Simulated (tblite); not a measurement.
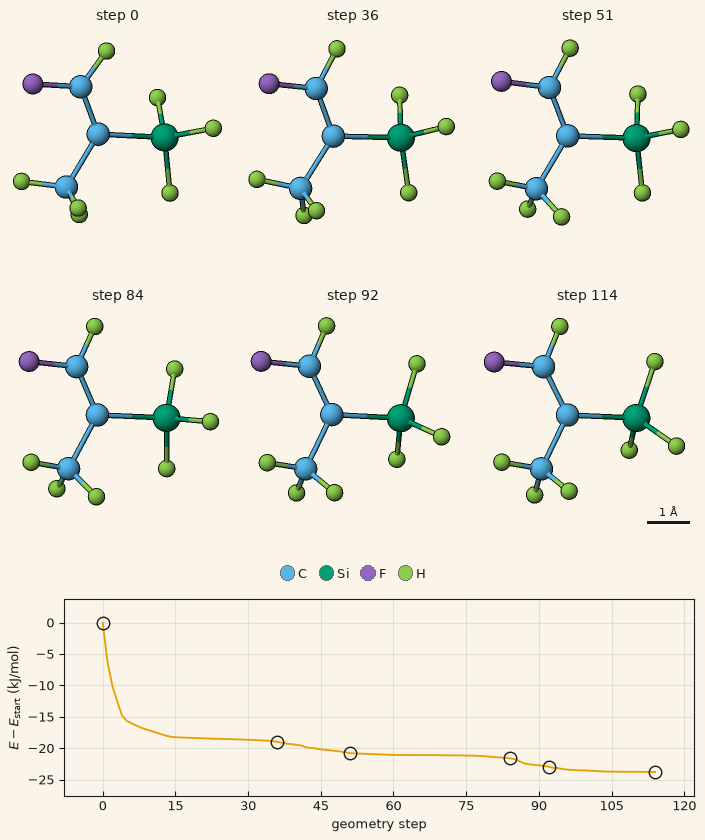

Frames of a relaxation of C$_{3}$H$_{7}$FSi, marked on the history of the run. The picture is a ball-and-stick view, seen at a tilt.

Level of theory: GFN2-xTB geometry optimisation, gas phase in tblite. 

> What happens along the run?

An H atom moves most after the best rigid fit: 1.10 Å. Largest moves by element: H 1.10 Å, F 0.47 Å, C 0.38 Å, Si 0.04 Å. Some distances before and after: C–H 1.120 → 1.089 Å, H–Si 1.441 → 1.465 Å, C–Si 1.864 → 1.885 Å, H–Si 1.475 → 1.465 Å. Among the angles between lasting bonds that change: F–C–H 121.7° → 111.1°, C–C–H 116.8° → 125.8°, C–Si–H 114.0° → 108.5°. Groups turn about C–Si by about 55°, C–C by about 35°. Over 114 geometry steps the energy falls by 23.8 kJ/mol. From step 0 to 36: an H atom moves most (0.25 Å), energy −19.0 kJ/mol. From step 36 to 51: H atoms move most (0.38 Å), energy −1.78 kJ/mol. From step 51 to 84: an H atom moves most (0.30 Å), energy −0.85 kJ/mol. From step 84 to 92: H atoms move most (0.39 Å), energy −1.34 kJ/mol. From step 92 to 114: H atoms move most (0.26 Å), energy −0.83 kJ/mol.

```csv
step,"E − E(0), kJ/mol"
0,0.00
1,-6.32
2,-10.10
3,-12.53
4,-14.83
5,-15.67
6,-16.06
7,-16.41
8,-16.75
9,-17.02
10,-17.25
15,-18.25
21,-18.43
26,-18.55
32,-18.73
37,-19.14
43,-19.95
48,-20.43
54,-20.90
59,-21.05
65,-21.10
70,-21.12
76,-21.18
81,-21.43
87,-22.44
92,-22.95
98,-23.51
103,-23.69
109,-23.75
114,-23.78
```
